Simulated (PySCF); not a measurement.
## Electronic structure of C8H23N3Si (SiEt(NHEt)3) in real space

```yaml
atoms:
  - { symbol: Si, position_ang: [0.2708, 0.1153, 0.5027] }
  - { symbol: C, position_ang: [0.3029, 0.0354, 2.3835] }
  - { symbol: C, position_ang: [-1.0736, -0.1744, 3.0076] }
  - { symbol: H, position_ang: [0.7673, 0.9603, 2.7731] }
  - { symbol: H, position_ang: [0.9863, -0.7823, 2.6725] }
  - { symbol: H, position_ang: [-1.0335, -0.2236, 4.1074] }
  - { symbol: H, position_ang: [-1.7655, 0.6379, 2.7335] }
  - { symbol: H, position_ang: [-1.5288, -1.1123, 2.6506] }
  - { symbol: N, position_ang: [1.9332, 0.0533, 0.0056] }
  - { symbol: C, position_ang: [2.3785, 0.2141, -1.3608] }
  - { symbol: C, position_ang: [2.6611, 1.6557, -1.7633] }
  - { symbol: H, position_ang: [2.6326, 0.3160, 0.6921] }
  - { symbol: H, position_ang: [3.2805, -0.4009, -1.5425] }
  - { symbol: H, position_ang: [1.5988, -0.2050, -2.0195] }
  - { symbol: H, position_ang: [1.7607, 2.2763, -1.6363] }
  - { symbol: H, position_ang: [2.9874, 1.7261, -2.8135] }
  - { symbol: H, position_ang: [3.4566, 2.0908, -1.1363] }
  - { symbol: N, position_ang: [-0.7015, 1.4962, 0.1029] }
  - { symbol: C, position_ang: [-1.2571, 1.8307, -1.1868] }
  - { symbol: C, position_ang: [-2.7553, 2.0902, -1.1430] }
  - { symbol: H, position_ang: [-0.7494, 2.2512, 0.7788] }
  - { symbol: H, position_ang: [-0.7522, 2.7099, -1.6365] }
  - { symbol: H, position_ang: [-1.0530, 0.9889, -1.8687] }
  - { symbol: H, position_ang: [-3.2953, 1.2014, -0.7806] }
  - { symbol: H, position_ang: [-3.1483, 2.3536, -2.1383] }
  - { symbol: H, position_ang: [-2.9922, 2.9217, -0.4591] }
  - { symbol: N, position_ang: [-0.5018, -1.1777, -0.3530] }
  - { symbol: C, position_ang: [0.0442, -2.4955, -0.5767] }
  - { symbol: C, position_ang: [-0.4144, -3.5395, 0.4324] }
  - { symbol: H, position_ang: [-1.5124, -1.1317, -0.4295] }
  - { symbol: H, position_ang: [-0.2004, -2.8441, -1.5984] }
  - { symbol: H, position_ang: [1.1423, -2.4082, -0.5410] }
  - { symbol: H, position_ang: [-0.1040, -3.2618, 1.4522] }
  - { symbol: H, position_ang: [0.0036, -4.5331, 0.2042] }
  - { symbol: H, position_ang: [-1.5131, -3.6318, 0.4341] }
```

Geometry: PBE0-D3(BJ)/def2-SVP.

Computed with PySCF, PBE0/pcSseg-1, SCF density, gas phase, non-relativistic.

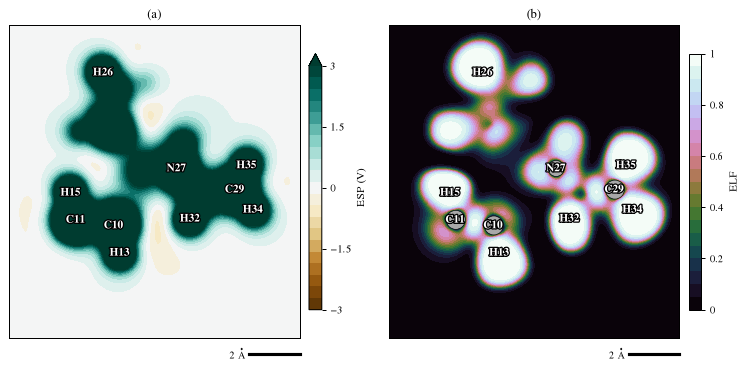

Figure 1. (a) electrostatic potential; (b) electron localisation function on the plane of atoms C10, C11 and H15. Grey discs cover the atomic cores in the ELF map.

**Read the bonding off the picture.**

The plane passes through C, H and N nuclei. C–C (1.52 Å): the ELF peaks at about 0.95 between the atoms; a covalent bond. C–H (1.10 Å): the ELF climbs to about 1 towards the hydrogen, as it does in any bond to H (an ordinary covalent bond to hydrogen). In this plane, outside the dense part of the molecule, the potential is most negative (−0.5 V) near H32.

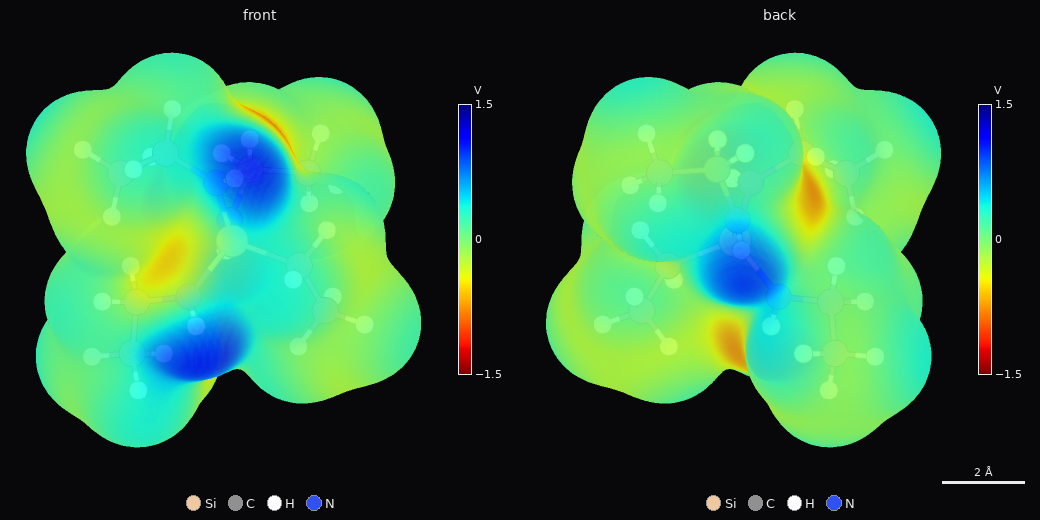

Figure 2. The electrostatic potential painted on the density surface at 0.001 e/bohr³, seen from the front and from behind; the colour scale runs from red (negative) to blue (positive).

**Where is the surface potential most negative and most positive?**

The most negative region (about −0.8 V) lies over N9, N27 and H32, the most positive (about +1.0 V) over H12 and H21.

**How polar is the molecule by this calculation?**

Its dipole moment is 0.53 D.

The PBE0/pcSseg-1 NMR shielding run behind this (35 atoms in its input) needed 86 s of wall time on 2 threads of Intel Xeon 6975P-C, with a peak memory of 2.5 GiB. The host was shared, so the time is rough.
